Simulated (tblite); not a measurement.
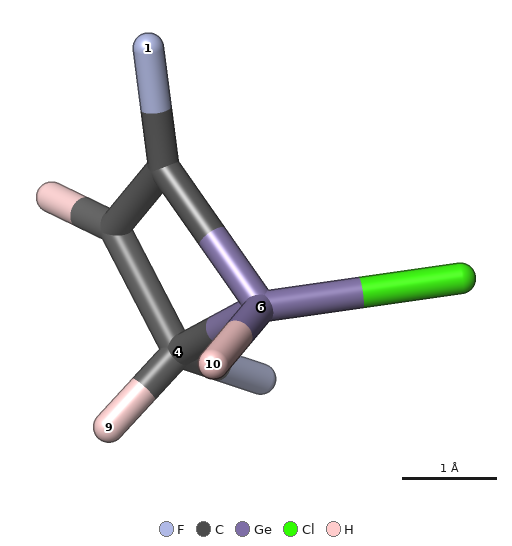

Figure 1. The starting structure (stick view, seen at a tilt; atoms are numbered from 1 in the order of the input). Sticks mark near contacts. Bond lengths as drawn: Cl–Ge 2.16 Å, C–C 1.38 to 1.51 Å, C–F 1.37 Å, C–Ge 1.81 to 1.93 Å, C–H 1.08 to 1.11 Å and Ge–H 1.55 Å.

## Geometry relaxation of C3H3ClF2Ge (part 1 of 2)

The run: geometry relaxation of C3H3ClF2Ge. Method and program: GFN2-xTB geometry optimisation, gas phase (tblite 0.8.0).

It belongs to a series of runs on one base structure; here: C-C bond made double.

Input
```
{"job": {"kind": "relax", "xc": "GFN2-xTB", "basis": "xTB"}, "charge": 0, "multiplicity": 1}
F      0.126800    -1.444000     2.141000
C      0.044000    -0.790300     0.940500
C     -0.411600    -1.190200    -0.299100
C     -0.116900     0.115800    -1.001500
F     -1.277200     0.704500    -1.442000
Ge     0.557500     0.997600     0.429000
Cl    -0.786100     2.488100     1.240300
H     -0.849000    -2.108100    -0.658100
H      0.634800    -0.024900    -1.803700
H      2.086400     1.256100     0.431000
```

The first line tells a small driver script what to run in tblite; the rest is the geometry in Å.

Run on 1 CPU thread, shared host.

Run as:
```bash
OMP_NUM_THREADS=1 python <driver script> task.json out
```

What the program printed
```
step      E/eV     max force
  0    -648.57643    5.133
  1    -649.09996    1.402
  2    -649.20950    1.136
  3    -649.32430    0.840
  4    -649.40245    0.822
  5    -649.47624    0.767
  6    -649.50705    0.561
  7    -649.52409    0.331
  8    -649.53493    0.354
  9    -649.55149    0.339
 10    -649.56661    0.339
 11    -649.57568    0.309
 12    -649.58010    0.213
 13    -649.58346    0.185
 14    -649.58680    0.204
 15    -649.58996    0.147
 16    -649.59204    0.125
 17    -649.59313    0.074
 18    -649.59380    0.086
 19    -649.59424    0.059
 20    -649.59445    0.041
 21    -649.59454    0.025
 22    -649.59460    0.023
 23    -649.59466    0.027
 24    -649.59472    0.032
 25    -649.59477    0.026
 26    -649.59484    0.026
 27    -649.59490    0.025
 28    -649.59497    0.024
 29    -649.59501    0.018
 30    -649.59504    0.017
 31    -649.59507    0.016
 32    -649.59511    0.020
 33    -649.59515    0.019
 34    -649.59518    0.016
 35    -649.59521    0.013
 36    -649.59523    0.015
 37    -649.59525    0.018
 38    -649.59527    0.015
 39    -649.59530    0.014
 40    -649.59532    0.011
 41    -649.59533    0.013
 42    -649.59536    0.017
 43    -649.59539    0.021
 44    -649.59542    0.017
 45    -649.59543    0.010
```

Trajectory as extended XYZ (Å, eV, eV/Å), 46 frames, from step=0 to step=45
```
10
Properties=species:S:1:pos:R:3:forces:R:3 step=0 energy=-648.57643
F     0.1268   -1.4440    2.1410   -0.2550  -0.1610  -1.0620
C     0.0440   -0.7903    0.9405   -0.6760  -1.6770   0.1450
C    -0.4116   -1.1902   -0.2991    1.2370   1.2730   2.8790
C    -0.1169    0.1158   -1.0015   -0.9950  -2.1270  -4.3120
F    -1.2772    0.7045   -1.4420   -0.3400   0.0310  -1.0150
Ge    0.5575    0.9976    0.4290    1.5100   2.6640   4.1200
Cl   -0.7861    2.4881    1.2403    0.6670  -0.4420  -0.2940
H    -0.8490   -2.1081   -0.6581    0.1200   0.2540   0.0150
H     0.6348   -0.0249   -1.8037   -0.9350   0.0020  -0.5920
H     2.0864    1.2561    0.4310   -0.3330   0.1840   0.1180
10
Properties=species:S:1:pos:R:3:forces:R:3 step=1 energy=-649.09996
F     0.1232   -1.4463    2.1258   -0.2720  -0.5620  -0.4040
C     0.0344   -0.8142    0.9426    0.3420   0.2860   1.2850
C    -0.3939   -1.1720   -0.2580   -0.1920  -0.4060  -0.4180
C    -0.1311    0.0854   -1.0631   -0.2110  -0.3240   0.0920
F    -1.2821    0.7049   -1.4565   -0.4280  -0.1020  -1.0280
Ge    0.5791    1.0356    0.4879    0.0430   0.2540   1.1750
Cl   -0.7766    2.4818    1.2361    0.4200  -0.0770  -0.0550
H    -0.8472   -2.1045   -0.6579    0.4630   0.8530   0.4640
H     0.6215   -0.0249   -1.8122   -0.2890  -0.2550  -1.3480
H     2.0816    1.2587    0.4327    0.1230   0.3330   0.2380
10
Properties=species:S:1:pos:R:3:forces:R:3 step=2 energy=-649.20950
F     0.1183   -1.4556    2.1171   -0.2050  -0.8320   0.2110
C     0.0384   -0.8132    0.9633   -0.0940   0.2850  -0.4220
C    -0.3943   -1.1757   -0.2585    0.3560   0.4310   0.6770
C    -0.1365    0.0758   -1.0708    0.0380   0.0410   0.3260
F    -1.2896    0.7034   -1.4750   -0.1830  -0.2370  -0.8240
Ge    0.5830    1.0453    0.5153   -0.1360  -0.2740   0.4290
Cl   -0.7685    2.4797    1.2346    0.2800   0.0960   0.0550
H    -0.8396   -2.0903   -0.6505    0.2370   0.3570   0.2960
H     0.6149   -0.0290   -1.8349   -0.4590  -0.2240  -1.0150
H     2.0828    1.2644    0.4368    0.1670   0.3560   0.2670
10
Properties=species:S:1:pos:R:3:forces:R:3 step=3 energy=-649.32430
F     0.1089   -1.4833    2.1128   -0.1690  -0.6550   0.1450
C     0.0393   -0.8076    0.9732    0.0040   0.1420   0.0700
C    -0.3853   -1.1681   -0.2406    0.1810   0.5460   0.0910
C    -0.1418    0.0655   -1.0750    0.3210   0.5720   0.0760
F    -1.3011    0.6966   -1.5120    0.2160  -0.4800  -0.4070
Ge    0.5850    1.0509    0.5549   -0.0930  -0.5470  -0.3720
Cl   -0.7539    2.4794    1.2341    0.0800   0.3090   0.1960
H    -0.8270   -2.0688   -0.6368    0.0870  -0.0160   0.2300
H     0.5973   -0.0378   -1.8797   -0.7440  -0.2070  -0.3300
H     2.0875    1.2780    0.4467    0.1180   0.3370   0.3010
10
Properties=species:S:1:pos:R:3:forces:R:3 step=4 energy=-649.40245
F     0.0985   -1.5150    2.1097   -0.1390  -0.4530   0.0500
C     0.0413   -0.8020    0.9885   -0.0450  -0.0980   0.0640
C    -0.3768   -1.1535   -0.2293    0.1060   0.4850  -0.0550
C    -0.1399    0.0683   -1.0803    0.3010   0.6450   0.0090
F    -1.3051    0.6821   -1.5469    0.3410  -0.5000  -0.1150
Ge    0.5862    1.0466    0.5788    0.0240  -0.3990  -0.7180
Cl   -0.7415    2.4850    1.2375    0.0090   0.3640   0.2430
H    -0.8158   -2.0528   -0.6221    0.0260  -0.1490   0.1910
H     0.5693   -0.0484   -1.9183   -0.6650  -0.1900   0.0170
H     2.0927    1.2944    0.4599    0.0410   0.2940   0.3140
10
Properties=species:S:1:pos:R:3:forces:R:3 step=5 energy=-649.47624
F     0.0838   -1.5586    2.1056   -0.1100  -0.1770  -0.1180
C     0.0426   -0.7992    1.0083   -0.0760  -0.2850  -0.0230
C    -0.3660   -1.1296   -0.2189   -0.0220   0.1700  -0.1530
C    -0.1333    0.0829   -1.0862    0.1660   0.3660  -0.0700
F    -1.3035    0.6563   -1.5882    0.2650  -0.3400   0.1590
Ge    0.5893    1.0368    0.5924    0.1140   0.0260  -0.7580
Cl   -0.7268    2.4982    1.2460    0.0440   0.2830   0.2150
H    -0.8021   -2.0366   -0.6012    0.0200  -0.1200   0.1500
H     0.5260   -0.0642   -1.9616   -0.3670  -0.1520   0.3000
H     2.0989    1.3187    0.4812   -0.0340   0.2290   0.2990
10
Properties=species:S:1:pos:R:3:forces:R:3 step=6 energy=-649.50705
F     0.0759   -1.5795    2.1020   -0.1030  -0.0780  -0.1840
C     0.0419   -0.8026    1.0153   -0.0370  -0.1750  -0.1200
C    -0.3623   -1.1176   -0.2177   -0.0480  -0.0270  -0.1100
C    -0.1275    0.0951   -1.0885    0.0090   0.0150  -0.0410
F    -1.2985    0.6401   -1.6019    0.0770  -0.1490   0.1980
Ge    0.5920    1.0331    0.5837    0.0890   0.2400  -0.4990
Cl   -0.7200    2.5085    1.2532    0.1250   0.1660   0.1480
H    -0.7961   -2.0319   -0.5900    0.0200  -0.0590   0.0910
H     0.5026   -0.0733   -1.9740   -0.0880  -0.1350   0.2540
H     2.1009    1.3327    0.4952   -0.0440   0.2000   0.2620
10
Properties=species:S:1:pos:R:3:forces:R:3 step=7 energy=-649.52409
F     0.0706   -1.5898    2.0973   -0.0980  -0.0490  -0.2060
C     0.0409   -0.8071    1.0147    0.0350   0.0260  -0.1340
C    -0.3620   -1.1130   -0.2203   -0.0330  -0.1270  -0.0400
C    -0.1243    0.1018   -1.0888   -0.1170  -0.2430  -0.0020
F    -1.2942    0.6299   -1.6024   -0.1070   0.0080   0.1400
Ge    0.5943    1.0352    0.5667    0.0300   0.2820  -0.1700
Cl   -0.7149    2.5168    1.2597    0.1910   0.0750   0.0800
H    -0.7935   -2.0320   -0.5836    0.0060  -0.0320   0.0250
H     0.4910   -0.0800   -1.9725    0.1200  -0.1300   0.0850
H     2.1009    1.3428    0.5067   -0.0270   0.1900   0.2200
10
Properties=species:S:1:pos:R:3:forces:R:3 step=8 energy=-649.53493
F     0.0660   -1.5960    2.0911   -0.0850  -0.0300  -0.1990
C     0.0410   -0.8089    1.0112    0.0830   0.1480  -0.0850
C    -0.3625   -1.1128   -0.2228   -0.0150  -0.1440   0.0070
C    -0.1244    0.1013   -1.0888   -0.1570  -0.3160  -0.0260
F    -1.2936    0.6245   -1.5991   -0.1930   0.0760   0.0840
Ge    0.5960    1.0412    0.5528   -0.0180   0.2130   0.0370
Cl   -0.7088    2.5230    1.2650    0.2110   0.0400   0.0430
H    -0.7924   -2.0335   -0.5800   -0.0150  -0.0500  -0.0210
H     0.4872   -0.0861   -1.9691    0.1960  -0.1230  -0.0260
H     2.1004    1.3518    0.5171   -0.0080   0.1870   0.1880
10
Properties=species:S:1:pos:R:3:forces:R:3 step=9 energy=-649.55149
F     0.0563   -1.6080    2.0767   -0.0430   0.0150  -0.1520
C     0.0431   -0.8084    1.0052    0.1160   0.2380   0.0000
C    -0.3630   -1.1142   -0.2255    0.0060  -0.1230   0.0520
C    -0.1279    0.0944   -1.0905   -0.1530  -0.2840  -0.1030
F    -1.2968    0.6167   -1.5940   -0.2410   0.1180   0.0160
Ge    0.5983    1.0544    0.5334   -0.0710   0.0380   0.2440
Cl   -0.6939    2.5342    1.2744    0.2020   0.0230   0.0080
H    -0.7906   -2.0366   -0.5742   -0.0500  -0.0980  -0.0720
H     0.4837   -0.0989   -1.9662    0.2240  -0.0990  -0.1320
H     2.0996    1.3711    0.5384    0.0120   0.1730   0.1390
10
Properties=species:S:1:pos:R:3:forces:R:3 step=10 energy=-649.56661
F     0.0447   -1.6225    2.0582    0.0180   0.0770  -0.0610
C     0.0473   -0.8041    1.0001    0.0840   0.1910   0.0460
C    -0.3626   -1.1166   -0.2263    0.0090  -0.0700   0.0470
C    -0.1341    0.0824   -1.0958   -0.0950  -0.1350  -0.1590
F    -1.3047    0.6091   -1.5909   -0.1910   0.0920  -0.0180
Ge    0.6001    1.0689    0.5192   -0.0850  -0.1500   0.2920
Cl   -0.6735    2.5470    1.2848    0.1540   0.0400  -0.0020
H    -0.7888   -2.0406   -0.5682   -0.0680  -0.1310  -0.0820
H     0.4815   -0.1150   -1.9683    0.1670  -0.0580  -0.1590
H     2.0993    1.3960    0.5646    0.0060   0.1440   0.0970
10
Properties=species:S:1:pos:R:3:forces:R:3 step=11 energy=-649.57568
F     0.0366   -1.6324    2.0444    0.0680   0.1220   0.0350
C     0.0512   -0.7987    0.9982    0.0080   0.0510   0.0130
C    -0.3618   -1.1187   -0.2254   -0.0070  -0.0210  -0.0110
C    -0.1401    0.0722   -1.1032   -0.0240   0.0080  -0.1380
F    -1.3134    0.6046   -1.5909   -0.0860   0.0290  -0.0160
Ge    0.6003    1.0765    0.5160   -0.0530  -0.2340   0.1950
Cl   -0.6562    2.5569    1.2922    0.0970   0.0670   0.0110
H    -0.7881   -2.0446   -0.5644   -0.0530  -0.1120  -0.0470
H     0.4811   -0.1276   -1.9744    0.0680  -0.0190  -0.1150
H     2.0992    1.4165    0.5851   -0.0200   0.1080   0.0740
10
Properties=species:S:1:pos:R:3:forces:R:3 step=12 energy=-649.58010
F     0.0344   -1.6346    2.0392    0.0860   0.1300   0.0890
C     0.0529   -0.7956    0.9979   -0.0520  -0.0630  -0.0460
C    -0.3615   -1.1199   -0.2248   -0.0240  -0.0060  -0.0650
C    -0.1432    0.0676   -1.1092    0.0220   0.0610  -0.0710
F    -1.3189    0.6032   -1.5922   -0.0060  -0.0170  -0.0070
Ge    0.5997    1.0756    0.5198   -0.0140  -0.1960   0.0810
Cl   -0.6468    2.5622    1.2953    0.0690   0.0740   0.0230
H    -0.7884   -2.0477   -0.5634   -0.0270  -0.0670  -0.0110
H     0.4819   -0.1332   -1.9802   -0.0080   0.0060  -0.0620
H     2.0988    1.4273    0.5951   -0.0460   0.0800   0.0690
10
Properties=species:S:1:pos:R:3:forces:R:3 step=13 energy=-649.58346
F     0.0352   -1.6326    2.0382    0.0850   0.1160   0.1100
C     0.0529   -0.7949    0.9970   -0.0880  -0.1370  -0.0880
C    -0.3618   -1.1211   -0.2258   -0.0340  -0.0130  -0.0930
C    -0.1448    0.0657   -1.1144    0.0460   0.0610   0.0010
F    -1.3227    0.6024   -1.5934    0.0500  -0.0440  -0.0030
Ge    0.5988    1.0705    0.5251    0.0180  -0.0960  -0.0100
Cl   -0.6397    2.5666    1.2974    0.0600   0.0580   0.0260
H    -0.7892   -2.0509   -0.5633   -0.0050  -0.0230   0.0100
H     0.4827   -0.1363   -1.9856   -0.0620   0.0240  -0.0190
H     2.0975    1.4352    0.6022   -0.0690   0.0520   0.0660
10
Properties=species:S:1:pos:R:3:forces:R:3 step=14 energy=-649.58680
F     0.0380   -1.6277    2.0395    0.0680   0.0850   0.1040
C     0.0512   -0.7966    0.9941   -0.0920  -0.1570  -0.0930
C    -0.3631   -1.1230   -0.2291   -0.0320  -0.0310  -0.0870
C    -0.1456    0.0649   -1.1192    0.0500   0.0270   0.0610
F    -1.3256    0.6012   -1.5940    0.0840  -0.0500  -0.0090
Ge    0.5981    1.0635    0.5298    0.0370   0.0300  -0.0670
Cl   -0.6315    2.5720    1.3000    0.0610   0.0240   0.0190
H    -0.7904   -2.0550   -0.5634    0.0050   0.0090   0.0070
H     0.4830   -0.1386   -1.9908   -0.0970   0.0410   0.0070
H     2.0947    1.4439    0.6105   -0.0850   0.0220   0.0590
10
Properties=species:S:1:pos:R:3:forces:R:3 step=15 energy=-649.58996
F     0.0419   -1.6210    2.0423    0.0410   0.0430   0.0740
C     0.0482   -0.8007    0.9892   -0.0580  -0.1060  -0.0520
C    -0.3651   -1.1259   -0.2343   -0.0150  -0.0500  -0.0430
C    -0.1455    0.0642   -1.1229    0.0330  -0.0230   0.0850
F    -1.3271    0.5991   -1.5939    0.0880  -0.0350  -0.0230
Ge    0.5978    1.0573    0.5322    0.0340   0.1200  -0.0770
Cl   -0.6214    2.5783    1.3032    0.0630  -0.0140   0.0040
H    -0.7920   -2.0598   -0.5637    0.0000   0.0180  -0.0230
H     0.4819   -0.1405   -1.9952   -0.1020   0.0530   0.0110
H     2.0902    1.4538    0.6207   -0.0840  -0.0070   0.0450
10
Properties=species:S:1:pos:R:3:forces:R:3 step=16 energy=-649.59204
F     0.0452   -1.6156    2.0450    0.0160   0.0110   0.0380
C     0.0453   -0.8051    0.9847   -0.0060  -0.0160   0.0070
C    -0.3669   -1.1291   -0.2390    0.0080  -0.0520   0.0130
C    -0.1451    0.0631   -1.1241    0.0070  -0.0530   0.0620
F    -1.3267    0.5969   -1.5936    0.0610  -0.0090  -0.0330
Ge    0.5981    1.0552    0.5313    0.0100   0.1150  -0.0490
Cl   -0.6127    2.5829    1.3058    0.0550  -0.0310  -0.0060
H    -0.7933   -2.0635   -0.5646   -0.0120   0.0050  -0.0570
H     0.4795   -0.1413   -1.9976   -0.0750   0.0510  -0.0040
H     2.0855    1.4612    0.6294   -0.0640  -0.0210   0.0300
10
Properties=species:S:1:pos:R:3:forces:R:3 step=17 energy=-649.59313
F     0.0469   -1.6129    2.0469    0.0030  -0.0010   0.0150
C     0.0438   -0.8075    0.9826    0.0270   0.0450   0.0420
C    -0.3676   -1.1316   -0.2410    0.0220  -0.0400   0.0470
C    -0.1447    0.0617   -1.1235   -0.0100  -0.0520   0.0240
F    -1.3252    0.5955   -1.5938    0.0280   0.0080  -0.0320
Ge    0.5984    1.0564    0.5293   -0.0140   0.0520  -0.0220
Cl   -0.6073    2.5848    1.3072    0.0390  -0.0220  -0.0060
H    -0.7942   -2.0654   -0.5661   -0.0180  -0.0080  -0.0710
H     0.4768   -0.1409   -1.9985   -0.0400   0.0390  -0.0180
H     2.0819    1.4647    0.6345   -0.0370  -0.0210   0.0200
10
Properties=species:S:1:pos:R:3:forces:R:3 step=18 energy=-649.59380
F     0.0478   -1.6116    2.0482    0.0000  -0.0020   0.0070
C     0.0435   -0.8081    0.9822    0.0370   0.0600   0.0490
C    -0.3675   -1.1337   -0.2412    0.0230  -0.0210   0.0520
C    -0.1446    0.0599   -1.1227   -0.0160  -0.0330  -0.0060
F    -1.3238    0.5947   -1.5947    0.0010   0.0130  -0.0220
Ge    0.5984    1.0582    0.5275   -0.0270  -0.0100  -0.0110
Cl   -0.6036    2.5854    1.3079    0.0200  -0.0040  -0.0010
H    -0.7950   -2.0664   -0.5682   -0.0130  -0.0080  -0.0620
H     0.4744   -0.1399   -1.9994   -0.0100   0.0220  -0.0210
H     2.0792    1.4661    0.6377   -0.0140  -0.0180   0.0150
10
Properties=species:S:1:pos:R:3:forces:R:3 step=19 energy=-649.59424
F     0.0485   -1.6108    2.0493    0.0010   0.0030   0.0060
C     0.0439   -0.8075    0.9830    0.0270   0.0400   0.0340
C    -0.3670   -1.1354   -0.2402    0.0160  -0.0020   0.0340
C    -0.1448    0.0581   -1.1222   -0.0150  -0.0110  -0.0200
F    -1.3227    0.5944   -1.5959   -0.0150   0.0080  -0.0070
Ge    0.5979    1.0593    0.5265   -0.0260  -0.0420  -0.0130
Cl   -0.6008    2.5857    1.3083    0.0020   0.0130   0.0060
H    -0.7957   -2.0671   -0.5708    0.0000   0.0030  -0.0370
H     0.4724   -0.1387   -2.0006    0.0090   0.0050  -0.0160
H     2.0771    1.4666    0.6401    0.0010  -0.0170   0.0120
10
Properties=species:S:1:pos:R:3:forces:R:3 step=20 energy=-649.59445
F     0.0491   -1.6101    2.0503    0.0030   0.0070   0.0100
C     0.0445   -0.8067    0.9840    0.0110   0.0080   0.0130
C    -0.3664   -1.1364   -0.2391    0.0070   0.0090   0.0110
C    -0.1452    0.0570   -1.1224   -0.0100   0.0020  -0.0170
F    -1.3225    0.5945   -1.5967   -0.0190  -0.0010   0.0030
Ge    0.5972    1.0590    0.5260   -0.0160  -0.0340  -0.0170
Cl   -0.5994    2.5859    1.3085   -0.0040   0.0170   0.0090
H    -0.7959   -2.0672   -0.5728    0.0120   0.0150  -0.0150
H     0.4715   -0.1379   -2.0016    0.0120  -0.0050  -0.0070
H     2.0761    1.4664    0.6413    0.0040  -0.0180   0.0110
10
Properties=species:S:1:pos:R:3:forces:R:3 step=21 energy=-649.59454
F     0.0495   -1.6094    2.0510    0.0040   0.0080   0.0100
C     0.0449   -0.8062    0.9846    0.0000  -0.0100  -0.0020
C    -0.3661   -1.1366   -0.2385    0.0020   0.0110  -0.0040
C    -0.1455    0.0566   -1.1227   -0.0050   0.0050  -0.0090
F    -1.3227    0.5946   -1.5970   -0.0150  -0.0080   0.0060
Ge    0.5966    1.0581    0.5257   -0.0070  -0.0090  -0.0150
Cl   -0.5990    2.5863    1.3086   -0.0030   0.0130   0.0070
H    -0.7959   -2.0670   -0.5740    0.0170   0.0180  -0.0030
H     0.4715   -0.1375   -2.0021    0.0070  -0.0080  -0.0010
H     2.0756    1.4658    0.6419    0.0010  -0.0200   0.0100
10
Properties=species:S:1:pos:R:3:forces:R:3 step=22 energy=-649.59460
F     0.0498   -1.6088    2.0516    0.0030   0.0070   0.0080
C     0.0451   -0.8061    0.9849   -0.0050  -0.0140  -0.0090
C    -0.3659   -1.1366   -0.2383   -0.0010   0.0100  -0.0110
C    -0.1458    0.0564   -1.1231   -0.0020   0.0050  -0.0030
F    -1.3232    0.5946   -1.5970   -0.0120  -0.0110   0.0050
Ge    0.5961    1.0574    0.5252   -0.0010   0.0120  -0.0070
Cl   -0.5988    2.5867    1.3088    0.0010   0.0060   0.0040
H    -0.7955   -2.0666   -0.5748    0.0160   0.0140   0.0010
H     0.4717   -0.1374   -2.0024    0.0010  -0.0080   0.0020
H     2.0754    1.4650    0.6424   -0.0020  -0.0210   0.0090
10
Properties=species:S:1:pos:R:3:forces:R:3 step=23 energy=-649.59466
F     0.0502   -1.6081    2.0524    0.0020   0.0060   0.0020
C     0.0453   -0.8062    0.9851   -0.0070  -0.0080  -0.0110
C    -0.3657   -1.1364   -0.2382   -0.0010   0.0060  -0.0120
C    -0.1462    0.0564   -1.1236    0.0010   0.0050   0.0020
F    -1.3239    0.5943   -1.5969   -0.0080  -0.0130   0.0030
Ge    0.5956    1.0571    0.5244    0.0030   0.0270   0.0040
Cl   -0.5986    2.5873    1.3092    0.0040   0.0010   0.0000
H    -0.7949   -2.0660   -0.5756    0.0130   0.0040   0.0020
H     0.4719   -0.1376   -2.0026   -0.0050  -0.0060   0.0030
H     2.0751    1.4639    0.6432   -0.0030  -0.0200   0.0070
```

The GFN2-xTB geometry optimisation behind this (10 atoms in its input) took 0.23 s of wall time on one thread of Arm Neoverse V2, with a peak memory of 0.18 GiB. The machine was shared with other jobs, which can slow a run.
